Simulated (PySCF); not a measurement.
C5H5N, SMILES `c1ccncc1`.

Method: PBE0/def2-SVP; geometry: GFN2-xTB; program: PySCF. No frequency check shows the geometry to be a minimum. A basis without diffuse functions makes polarisabilities too small.

Geometry (Å), atoms numbered from 1:

```
C1      -0.0024    1.3736    0.0000
C2      -1.1932    0.6649    0.0000
C3      -1.1321   -0.7208    0.0000
N4       0.0025   -1.3989    0.0000
C5       1.1345   -0.7170    0.0000
C6       1.1909    0.6689    0.0000
H7      -0.0043    2.4544    0.0000
H8      -2.1449    1.1736    0.0000
H9      -2.0334   -1.3205    0.0000
H10      2.0379   -1.3136    0.0000
H11      2.1409    1.1809    0.0000
```

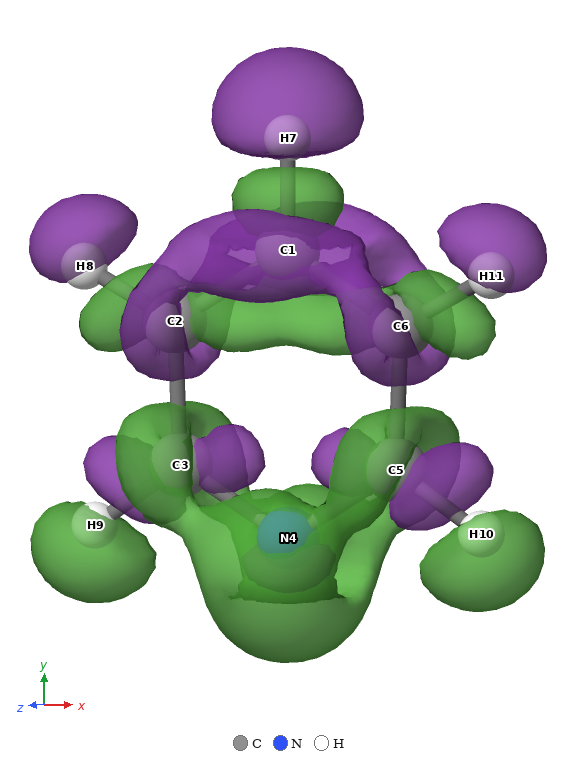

Change of the electron density in a uniform field of 0.21 V/Å, surfaces at ±0.002 e/Å³ (purple: gain, green: loss).

Along which Cartesian direction does the field point?

Answer. Along −y: electrons gather on the +y side, against the field.

How large is the response?

Answer. The induced dipole is 0.63 D (along the field); α along this axis, from the fields in both directions, is 62 bohr³ (9.2 Å³).

Which atoms gain and lose the most charge?

Answer. Electrons gather most on H7 (Hirshfeld charge changes by −0.010 e) and leave N4 most (+0.013 e); 0.056 electrons are displaced in all.

The PySCF run behind this (11 atoms in its input) needed 28 s on one thread of Arm Neoverse V1. The host was shared with other jobs.
